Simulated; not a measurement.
**SnH5ClO: molecular dynamics (part 1 of 5)**

System: SnH5ClO.
Method: RKS r2SCAN-D4/def2-SVP.

It belongs to a series of runs on one base structure; here: dynamics from the highest image of the converged band. Figures and captions count atoms from 1; the log counts them from 0 in places.

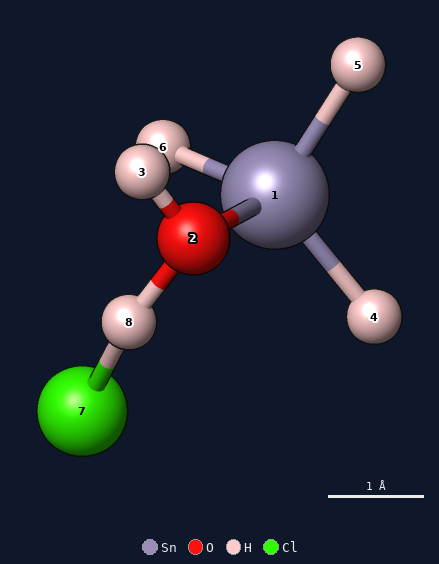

Figure 1. The starting structure (ball-and-stick view, seen at a tilt; atoms are numbered from 1 in the order of the input). Sticks mark near contacts. Bond lengths as drawn: Cl–H 1.56 Å, H–O 0.97 to 1.21 Å, H–Sn 1.69 to 1.72 Å and O–Sn 2.12 Å.

The input:
```yaml
crystal:
  periodic: [false, false, false]
  atoms:
    - { symbol: Sn, position_ang: [0.006738, -0.044294, -0.108776] }
    - { symbol: O, position_ang: [0.119023, -0.104449, 2.002395] }
    - { symbol: H, position_ang: [-0.729816, -0.161737, 2.468555] }
    - { symbol: H, position_ang: [1.580694, 0.27236, -0.645195] }
    - { symbol: H, position_ang: [-0.962273, 1.381148, -0.154727] }
    - { symbol: H, position_ang: [-0.878318, -1.358506, -0.721694] }
    - { symbol: Cl, position_ang: [1.405093, -2.367728, 1.310395] }
    - { symbol: H, position_ang: [0.699959, -1.161292, 1.992946] }
basis:
  gaussian: { orbitals: def2-SVP }
hamiltonian:
  xc: r2scan
  dispersion: d4
md:
  timestep: 0.5
  n_steps: 200
  ensemble: nve
  temperature: 100.0
  initial_velocities: maxwell_boltzmann
  seed: 6027
```

Run as:
```bash
dft run input.yaml --threads 2 --pin off --max-ram 3072MiB --backend cpu --events-out ev --progress --plain --runs-dir out
```

The program's output:
```
Engine: dft, aarch64-unknown-linux-gnu
Functional definition: r2SCAN
  parameter k0 = 0.174
  parameter k1 = 0.065
  parameter a1 = 4.9479
  exchange = r2scan_x(k0 = k0, k1 = k1, a1 = a1)
  correlation = r2scan_c
919 factors; their error is unknown
mean field evaluation 1: about -20473.1801 eV, gradient 4.6e1 eV
mean field evaluation 2: about -20458.0157 eV, gradient 9.7e1 eV
mean field evaluation 4: about -20477.0293 eV, gradient 4.4e0 eV
mean field evaluation 8: about -20477.0846 eV, gradient 3.5e-2 eV
mean field evaluation 16: about -20477.0605 eV, gradient 2.2e-5 eV
mean field -20477.06053872 eV, -752.5180949477 hartree, gradient 2.2e-5 eV, S^2 0.000000; 0 other end points of the search recorded, 0 dependent functions left out
the calculation of the forces begins
reference -20477.06054930 eV, -752.5180953367 hartree; 26, 26 occupied and 57, 57 virtual orbitals, 919 factors
md step     0: t =     0.00 fs  T =   100.0 K  F+E_penalty+E_count = -20477.09572752 eV  E_kin = 0.077556 eV  conserved = -20477.01817152 eV  (26 SCF iters)
these checks for a lower state are left out or cut short: starts, cluster_reference, orbital_swaps, neighbouring_geometries, increment
919 factors; their error is unknown
mean field -20477.05885834 eV, -752.5180331950 hartree, gradient 1.1e-5 eV, S^2 0.000000; 0 other end points of the search recorded, 0 dependent functions left out
the calculation of the forces begins
reference -20477.05886893 eV, -752.5180335841 hartree; 26, 26 occupied and 57, 57 virtual orbitals, 919 factors
md step     1: t =     0.50 fs  T =    97.9 K  F+E_penalty+E_count = -20477.09405966 eV  E_kin = 0.075894 eV  conserved = -20477.01816613 eV  (29 SCF iters)
[... from here on the SCF iterations and repeated set-up lines of each step are left out, up to the last step ...]
md step     2: t =     1.00 fs  T =    91.7 K  F+E_penalty+E_count = -20477.08922230 eV  E_kin = 0.071092 eV  conserved = -20477.01812989 eV  (28 SCF iters)
md step     3: t =     1.50 fs  T =    82.2 K  F+E_penalty+E_count = -20477.08182904 eV  E_kin = 0.063763 eV  conserved = -20477.01806650 eV  (29 SCF iters)
md step     4: t =     2.00 fs  T =    70.8 K  F+E_penalty+E_count = -20477.07291415 eV  E_kin = 0.054929 eV  conserved = -20477.01798538 eV  (29 SCF iters)
md step     5: t =     2.50 fs  T =    59.2 K  F+E_penalty+E_count = -20477.06378152 eV  E_kin = 0.045881 eV  conserved = -20477.01790012 eV  (27 SCF iters)
md step     6: t =     3.00 fs  T =    49.0 K  F+E_penalty+E_count = -20477.05578978 eV  E_kin = 0.037964 eV  conserved = -20477.01782607 eV  (29 SCF iters)
md step     7: t =     3.50 fs  T =    41.7 K  F+E_penalty+E_count = -20477.05011272 eV  E_kin = 0.032336 eV  conserved = -20477.01777696 eV  (29 SCF iters)
md step     8: t =     4.00 fs  T =    38.4 K  F+E_penalty+E_count = -20477.04752685 eV  E_kin = 0.029765 eV  conserved = -20477.01776158 eV  (24 SCF iters)
md step     9: t =     4.50 fs  T =    39.3 K  F+E_penalty+E_count = -20477.04827605 eV  E_kin = 0.030494 eV  conserved = -20477.01778183 eV  (23 SCF iters)
md step    10: t =     5.00 fs  T =    44.1 K  F+E_penalty+E_count = -20477.05204359 eV  E_kin = 0.034211 eV  conserved = -20477.01783213 eV  (29 SCF iters)
md step    11: t =     5.50 fs  T =    51.7 K  F+E_penalty+E_count = -20477.05803464 eV  E_kin = 0.040133 eV  conserved = -20477.01790194 eV  (30 SCF iters)
md step    12: t =     6.00 fs  T =    60.8 K  F+E_penalty+E_count = -20477.06513952 eV  E_kin = 0.047161 eV  conserved = -20477.01797825 eV  (29 SCF iters)
md step    13: t =     6.50 fs  T =    69.7 K  F+E_penalty+E_count = -20477.07213552 eV  E_kin = 0.054087 eV  conserved = -20477.01804857 eV  (29 SCF iters)
md step    14: t =     7.00 fs  T =    77.1 K  F+E_penalty+E_count = -20477.07788328 eV  E_kin = 0.059780 eV  conserved = -20477.01810280 eV  (29 SCF iters)
md step    15: t =     7.50 fs  T =    81.7 K  F+E_penalty+E_count = -20477.08148746 eV  E_kin = 0.063353 eV  conserved = -20477.01813456 eV  (29 SCF iters)
md step    16: t =     8.00 fs  T =    82.9 K  F+E_penalty+E_count = -20477.08240426 eV  E_kin = 0.064263 eV  conserved = -20477.01814094 eV  (29 SCF iters)
md step    17: t =     8.50 fs  T =    80.4 K  F+E_penalty+E_count = -20477.08049218 eV  E_kin = 0.062370 eV  conserved = -20477.01812254 eV  (29 SCF iters)
md step    18: t =     9.00 fs  T =    74.7 K  F+E_penalty+E_count = -20477.07600544 eV  E_kin = 0.057922 eV  conserved = -20477.01808330 eV  (26 SCF iters)
md step    19: t =     9.50 fs  T =    66.4 K  F+E_penalty+E_count = -20477.06953543 eV  E_kin = 0.051506 eV  conserved = -20477.01802960 eV  (29 SCF iters)
md step    20: t =    10.00 fs  T =    56.7 K  F+E_penalty+E_count = -20477.06191143 eV  E_kin = 0.043942 eV  conserved = -20477.01796922 eV  (30 SCF iters)
md step    21: t =    10.50 fs  T =    46.6 K  F+E_penalty+E_count = -20477.05407739 eV  E_kin = 0.036167 eV  conserved = -20477.01791013 eV  (29 SCF iters)
md step    22: t =    11.00 fs  T =    37.5 K  F+E_penalty+E_count = -20477.04696413 eV  E_kin = 0.029105 eV  conserved = -20477.01785933 eV  (30 SCF iters)
md step    23: t =    11.50 fs  T =    30.4 K  F+E_penalty+E_count = -20477.04137607 eV  E_kin = 0.023554 eV  conserved = -20477.01782212 eV  (30 SCF iters)
md step    24: t =    12.00 fs  T =    25.9 K  F+E_penalty+E_count = -20477.03790602 eV  E_kin = 0.020105 eV  conserved = -20477.01780129 eV  (29 SCF iters)
md step    25: t =    12.50 fs  T =    24.6 K  F+E_penalty+E_count = -20477.03688636 eV  E_kin = 0.019089 eV  conserved = -20477.01779782 eV  (22 SCF iters)
md step    26: t =    13.00 fs  T =    26.5 K  F+E_penalty+E_count = -20477.03837328 eV  E_kin = 0.020562 eV  conserved = -20477.01781096 eV  (22 SCF iters)
md step    27: t =    13.50 fs  T =    31.4 K  F+E_penalty+E_count = -20477.04215806 eV  E_kin = 0.024319 eV  conserved = -20477.01783901 eV  (29 SCF iters)
md step    28: t =    14.00 fs  T =    38.6 K  F+E_penalty+E_count = -20477.04779456 eV  E_kin = 0.029915 eV  conserved = -20477.01787978 eV  (29 SCF iters)
md step    29: t =    14.50 fs  T =    47.3 K  F+E_penalty+E_count = -20477.05463580 eV  E_kin = 0.036705 eV  conserved = -20477.01793057 eV  (30 SCF iters)
md step    30: t =    15.00 fs  T =    56.6 K  F+E_penalty+E_count = -20477.06187947 eV  E_kin = 0.043892 eV  conserved = -20477.01798770 eV  (29 SCF iters)
md step    31: t =    15.50 fs  T =    65.2 K  F+E_penalty+E_count = -20477.06862951 eV  E_kin = 0.050584 eV  conserved = -20477.01804585 eV  (30 SCF iters)
md step    32: t =    16.00 fs  T =    72.1 K  F+E_penalty+E_count = -20477.07398314 eV  E_kin = 0.055885 eV  conserved = -20477.01809773 eV  (30 SCF iters)
md step    33: t =    16.50 fs  T =    76.1 K  F+E_penalty+E_count = -20477.07714681 eV  E_kin = 0.059012 eV  conserved = -20477.01813480 eV  (30 SCF iters)
md step    34: t =    17.00 fs  T =    76.6 K  F+E_penalty+E_count = -20477.07757024 eV  E_kin = 0.059421 eV  conserved = -20477.01814880 eV  (30 SCF iters)
md step    35: t =    17.50 fs  T =    73.4 K  F+E_penalty+E_count = -20477.07507277 eV  E_kin = 0.056939 eV  conserved = -20477.01813415 eV  (29 SCF iters)
md step    36: t =    18.00 fs  T =    66.8 K  F+E_penalty+E_count = -20477.06992689 eV  E_kin = 0.051837 eV  conserved = -20477.01809011 eV  (29 SCF iters)
md step    37: t =    18.50 fs  T =    57.8 K  F+E_penalty+E_count = -20477.06286545 eV  E_kin = 0.044844 eV  conserved = -20477.01802174 eV  (26 SCF iters)
md step    38: t =    19.00 fs  T =    47.8 K  F+E_penalty+E_count = -20477.05499508 eV  E_kin = 0.037055 eV  conserved = -20477.01794028 eV  (30 SCF iters)
md step    39: t =    19.50 fs  T =    38.4 K  F+E_penalty+E_count = -20477.04761791 eV  E_kin = 0.029757 eV  conserved = -20477.01786091 eV  (29 SCF iters)
md step    40: t =    20.00 fs  T =    31.2 K  F+E_penalty+E_count = -20477.04199312 eV  E_kin = 0.024194 eV  conserved = -20477.01779949 eV  (29 SCF iters)
md step    41: t =    20.50 fs  T =    27.5 K  F+E_penalty+E_count = -20477.03909050 eV  E_kin = 0.021322 eV  conserved = -20477.01776860 eV  (29 SCF iters)
md step    42: t =    21.00 fs  T =    27.9 K  F+E_penalty+E_count = -20477.03939712 eV  E_kin = 0.021623 eV  conserved = -20477.01777402 eV  (23 SCF iters)
md step    43: t =    21.50 fs  T =    32.3 K  F+E_penalty+E_count = -20477.04282789 eV  E_kin = 0.025014 eV  conserved = -20477.01781343 eV  (30 SCF iters)
md step    44: t =    22.00 fs  T =    39.8 K  F+E_penalty+E_count = -20477.04876092 eV  E_kin = 0.030883 eV  conserved = -20477.01787755 eV  (29 SCF iters)
md step    45: t =    22.50 fs  T =    49.3 K  F+E_penalty+E_count = -20477.05618110 eV  E_kin = 0.038228 eV  conserved = -20477.01795298 eV  (30 SCF iters)
md step    46: t =    23.00 fs  T =    59.1 K  F+E_penalty+E_count = -20477.06388665 eV  E_kin = 0.045861 eV  conserved = -20477.01802605 eV  (29 SCF iters)
md step    47: t =    23.50 fs  T =    67.8 K  F+E_penalty+E_count = -20477.07070190 eV  E_kin = 0.052616 eV  conserved = -20477.01808577 eV  (30 SCF iters)
md step    48: t =    24.00 fs  T =    74.2 K  F+E_penalty+E_count = -20477.07565133 eV  E_kin = 0.057526 eV  conserved = -20477.01812501 eV  (30 SCF iters)
md step    49: t =    24.50 fs  T =    77.3 K  F+E_penalty+E_count = -20477.07807395 eV  E_kin = 0.059933 eV  conserved = -20477.01814099 eV  (30 SCF iters)
md step    50: t =    25.00 fs  T =    76.8 K  F+E_penalty+E_count = -20477.07767638 eV  E_kin = 0.059543 eV  conserved = -20477.01813355 eV  (30 SCF iters)
md step    51: t =    25.50 fs  T =    72.8 K  F+E_penalty+E_count = -20477.07453846 eV  E_kin = 0.056433 eV  conserved = -20477.01810501 eV  (30 SCF iters)
md step    52: t =    26.00 fs  T =    65.8 K  F+E_penalty+E_count = -20477.06908038 eV  E_kin = 0.051021 eV  conserved = -20477.01805954 eV  (29 SCF iters)
md step    53: t =    26.50 fs  T =    56.7 K  F+E_penalty+E_count = -20477.06199840 eV  E_kin = 0.043995 eV  conserved = -20477.01800292 eV  (30 SCF iters)
md step    54: t =    27.00 fs  T =    46.7 K  F+E_penalty+E_count = -20477.05417364 eV  E_kin = 0.036232 eV  conserved = -20477.01794212 eV  (29 SCF iters)
md step    55: t =    27.50 fs  T =    37.0 K  F+E_penalty+E_count = -20477.04656062 eV  E_kin = 0.028676 eV  conserved = -20477.01788458 eV  (27 SCF iters)
md step    56: t =    28.00 fs  T =    28.7 K  F+E_penalty+E_count = -20477.04006766 eV  E_kin = 0.022230 eV  conserved = -20477.01783722 eV  (29 SCF iters)
md step    57: t =    28.50 fs  T =    22.7 K  F+E_penalty+E_count = -20477.03544511 eV  E_kin = 0.017640 eV  conserved = -20477.01780544 eV  (30 SCF iters)
md step    58: t =    29.00 fs  T =    19.9 K  F+E_penalty+E_count = -20477.03319779 eV  E_kin = 0.015405 eV  conserved = -20477.01779239 eV  (22 SCF iters)
md step    59: t =    29.50 fs  T =    20.3 K  F+E_penalty+E_count = -20477.03353373 eV  E_kin = 0.015735 eV  conserved = -20477.01779869 eV  (22 SCF iters)
md step    60: t =    30.00 fs  T =    23.9 K  F+E_penalty+E_count = -20477.03635348 eV  E_kin = 0.018531 eV  conserved = -20477.01782268 eV  (30 SCF iters)
md step    61: t =    30.50 fs  T =    30.2 K  F+E_penalty+E_count = -20477.04127626 eV  E_kin = 0.023415 eV  conserved = -20477.01786114 eV  (30 SCF iters)
md step    62: t =    31.00 fs  T =    38.4 K  F+E_penalty+E_count = -20477.04769227 eV  E_kin = 0.029782 eV  conserved = -20477.01790993 eV  (29 SCF iters)
md step    63: t =    31.50 fs  T =    47.5 K  F+E_penalty+E_count = -20477.05482958 eV  E_kin = 0.036865 eV  conserved = -20477.01796478 eV  (29 SCF iters)
md step    64: t =    32.00 fs  T =    56.5 K  F+E_penalty+E_count = -20477.06182615 eV  E_kin = 0.043805 eV  conserved = -20477.01802093 eV  (30 SCF iters)
md step    65: t =    32.50 fs  T =    64.1 K  F+E_penalty+E_count = -20477.06780700 eV  E_kin = 0.049734 eV  conserved = -20477.01807307 eV  (29 SCF iters)
md step    66: t =    33.00 fs  T =    69.4 K  F+E_penalty+E_count = -20477.07197031 eV  E_kin = 0.053856 eV  conserved = -20477.01811480 eV  (30 SCF iters)
md step    67: t =    33.50 fs  T =    71.6 K  F+E_penalty+E_count = -20477.07368803 eV  E_kin = 0.055549 eV  conserved = -20477.01813920 eV  (30 SCF iters)
md step    68: t =    34.00 fs  T =    70.2 K  F+E_penalty+E_count = -20477.07261535 eV  E_kin = 0.054476 eV  conserved = -20477.01813973 eV  (30 SCF iters)
md step    69: t =    34.50 fs  T =    65.3 K  F+E_penalty+E_count = -20477.06879038 eV  E_kin = 0.050678 eV  conserved = -20477.01811231 eV  (30 SCF iters)
md step    70: t =    35.00 fs  T =    57.6 K  F+E_penalty+E_count = -20477.06269189 eV  E_kin = 0.044634 eV  conserved = -20477.01805757 eV  (30 SCF iters)
md step    71: t =    35.50 fs  T =    48.0 K  F+E_penalty+E_count = -20477.05522166 eV  E_kin = 0.037239 eV  conserved = -20477.01798259 eV  (29 SCF iters)
md step    72: t =    36.00 fs  T =    38.3 K  F+E_penalty+E_count = -20477.04759024 eV  E_kin = 0.029690 eV  conserved = -20477.01790021 eV  (30 SCF iters)
md step    73: t =    36.50 fs  T =    30.0 K  F+E_penalty+E_count = -20477.04111404 eV  E_kin = 0.023287 eV  conserved = -20477.01782665 eV  (29 SCF iters)
md step    74: t =    37.00 fs  T =    24.7 K  F+E_penalty+E_count = -20477.03696208 eV  E_kin = 0.019185 eV  conserved = -20477.01777749 eV  (27 SCF iters)
md step    75: t =    37.50 fs  T =    23.4 K  F+E_penalty+E_count = -20477.03591500 eV  E_kin = 0.018152 eV  conserved = -20477.01776321 eV  (30 SCF iters)
md step    76: t =    38.00 fs  T =    26.3 K  F+E_penalty+E_count = -20477.03820314 eV  E_kin = 0.020417 eV  conserved = -20477.01778618 eV  (29 SCF iters)
md step    77: t =    38.50 fs  T =    33.0 K  F+E_penalty+E_count = -20477.04346971 eV  E_kin = 0.025630 eV  conserved = -20477.01784012 eV  (28 SCF iters)
md step    78: t =    39.00 fs  T =    42.5 K  F+E_penalty+E_count = -20477.05086691 eV  E_kin = 0.032955 eV  conserved = -20477.01791231 eV  (28 SCF iters)
md step    79: t =    39.50 fs  T =    53.2 K  F+E_penalty+E_count = -20477.05925178 eV  E_kin = 0.041264 eV  conserved = -20477.01798755 eV  (28 SCF iters)
md step    80: t =    40.00 fs  T =    63.7 K  F+E_penalty+E_count = -20477.06742133 eV  E_kin = 0.049369 eV  conserved = -20477.01805249 eV  (28 SCF iters)
md step    81: t =    40.50 fs  T =    72.5 K  F+E_penalty+E_count = -20477.07432295 eV  E_kin = 0.056225 eV  conserved = -20477.01809812 eV  (28 SCF iters)
md step    82: t =    41.00 fs  T =    78.8 K  F+E_penalty+E_count = -20477.07919762 eV  E_kin = 0.061077 eV  conserved = -20477.01812106 eV  (28 SCF iters)
md step    83: t =    41.50 fs  T =    81.9 K  F+E_penalty+E_count = -20477.08164105 eV  E_kin = 0.063519 eV  conserved = -20477.01812196 eV  (28 SCF iters)
md step    84: t =    42.00 fs  T =    81.9 K  F+E_penalty+E_count = -20477.08159869 eV  E_kin = 0.063495 eV  conserved = -20477.01810409 eV  (28 SCF iters)
md step    85: t =    42.50 fs  T =    79.0 K  F+E_penalty+E_count = -20477.07931944 eV  E_kin = 0.061248 eV  conserved = -20477.01807164 eV  (29 SCF iters)
md step    86: t =    43.00 fs  T =    73.8 K  F+E_penalty+E_count = -20477.07529228 eV  E_kin = 0.057263 eV  conserved = -20477.01802897 eV  (28 SCF iters)
md step    87: t =    43.50 fs  T =    67.3 K  F+E_penalty+E_count = -20477.07017766 eV  E_kin = 0.052197 eV  conserved = -20477.01798038 eV  (28 SCF iters)
md step    88: t =    44.00 fs  T =    60.3 K  F+E_penalty+E_count = -20477.06473601 eV  E_kin = 0.046805 eV  conserved = -20477.01793108 eV  (30 SCF iters)
md step    89: t =    44.50 fs  T =    54.0 K  F+E_penalty+E_count = -20477.05974723 eV  E_kin = 0.041861 eV  conserved = -20477.01788620 eV  (29 SCF iters)
md step    90: t =    45.00 fs  T =    49.1 K  F+E_penalty+E_count = -20477.05592497 eV  E_kin = 0.038074 eV  conserved = -20477.01785106 eV  (29 SCF iters)
md step    91: t =    45.50 fs  T =    46.4 K  F+E_penalty+E_count = -20477.05383001 eV  E_kin = 0.036000 eV  conserved = -20477.01783011 eV  (29 SCF iters)
md step    92: t =    46.00 fs  T =    46.4 K  F+E_penalty+E_count = -20477.05379742 eV  E_kin = 0.035971 eV  conserved = -20477.01782621 eV  (30 SCF iters)
md step    93: t =    46.50 fs  T =    49.1 K  F+E_penalty+E_count = -20477.05589069 eV  E_kin = 0.038051 eV  conserved = -20477.01783991 eV  (26 SCF iters)
md step    94: t =    47.00 fs  T =    54.2 K  F+E_penalty+E_count = -20477.05989311 eV  E_kin = 0.042024 eV  conserved = -20477.01786934 eV  (30 SCF iters)
md step    95: t =    47.50 fs  T =    61.2 K  F+E_penalty+E_count = -20477.06533821 eV  E_kin = 0.047428 eV  conserved = -20477.01791061 eV  (30 SCF iters)
md step    96: t =    48.00 fs  T =    69.1 K  F+E_penalty+E_count = -20477.07157308 eV  E_kin = 0.053615 eV  conserved = -20477.01795857 eV  (29 SCF iters)
md step    97: t =    48.50 fs  T =    77.2 K  F+E_penalty+E_count = -20477.07784223 eV  E_kin = 0.059835 eV  conserved = -20477.01800763 eV  (30 SCF iters)
md step    98: t =    49.00 fs  T =    84.2 K  F+E_penalty+E_count = -20477.08337859 eV  E_kin = 0.065326 eV  conserved = -20477.01805241 eV  (30 SCF iters)
md step    99: t =    49.50 fs  T =    89.5 K  F+E_penalty+E_count = -20477.08749090 eV  E_kin = 0.069403 eV  conserved = -20477.01808793 eV  (29 SCF iters)
md step   100: t =    50.00 fs  T =    92.2 K  F+E_penalty+E_count = -20477.08964349 eV  E_kin = 0.071534 eV  conserved = -20477.01810962 eV  (29 SCF iters)
md step   101: t =    50.50 fs  T =    92.1 K  F+E_penalty+E_count = -20477.08952800 eV  E_kin = 0.071415 eV  conserved = -20477.01811334 eV  (30 SCF iters)
md step   102: t =    51.00 fs  T =    89.0 K  F+E_penalty+E_count = -20477.08712560 eV  E_kin = 0.069029 eV  conserved = -20477.01809613 eV  (30 SCF iters)
md step   103: t =    51.50 fs  T =    83.4 K  F+E_penalty+E_count = -20477.08274980 eV  E_kin = 0.064692 eV  conserved = -20477.01805738 eV  (29 SCF iters)
md step   104: t =    52.00 fs  T =    76.1 K  F+E_penalty+E_count = -20477.07705048 eV  E_kin = 0.059050 eV  conserved = -20477.01800007 eV  (29 SCF iters)
md step   105: t =    52.50 fs  T =    68.4 K  F+E_penalty+E_count = -20477.07095839 eV  E_kin = 0.053026 eV  conserved = -20477.01793267 eV  (30 SCF iters)
md step   106: t =    53.00 fs  T =    61.5 K  F+E_penalty+E_count = -20477.06555370 eV  E_kin = 0.047686 eV  conserved = -20477.01786729 eV  (29 SCF iters)
md step   107: t =    53.50 fs  T =    56.8 K  F+E_penalty+E_count = -20477.06187414 eV  E_kin = 0.044056 eV  conserved = -20477.01781800 eV  (30 SCF iters)
md step   108: t =    54.00 fs  T =    55.3 K  F+E_penalty+E_count = -20477.06069866 eV  E_kin = 0.042902 eV  conserved = -20477.01779639 eV  (30 SCF iters)
md step   109: t =    54.50 fs  T =    57.5 K  F+E_penalty+E_count = -20477.06236737 eV  E_kin = 0.044559 eV  conserved = -20477.01780832 eV  (30 SCF iters)
md step   110: t =    55.00 fs  T =    63.0 K  F+E_penalty+E_count = -20477.06669168 eV  E_kin = 0.048840 eV  conserved = -20477.01785172 eV  (30 SCF iters)
md step   111: t =    55.50 fs  T =    71.0 K  F+E_penalty+E_count = -20477.07298610 eV  E_kin = 0.055069 eV  conserved = -20477.01791713 eV  (26 SCF iters)
md step   112: t =    56.00 fs  T =    80.2 K  F+E_penalty+E_count = -20477.08021406 eV  E_kin = 0.062224 eV  conserved = -20477.01799036 eV  (30 SCF iters)
md step   113: t =    56.50 fs  T =    89.2 K  F+E_penalty+E_count = -20477.08720659 eV  E_kin = 0.069150 eV  conserved = -20477.01805669 eV  (30 SCF iters)
md step   114: t =    57.00 fs  T =    96.4 K  F+E_penalty+E_count = -20477.09289233 eV  E_kin = 0.074788 eV  conserved = -20477.01810433 eV  (30 SCF iters)
```

Time and hardware: the r2SCAN-D4/def2-SVP dynamics run behind this (8 atoms in its input) took 8.7 min on 2 threads of Arm Neoverse V1, with a peak memory of 0.14 GiB. The host was shared, and the program was a development build.
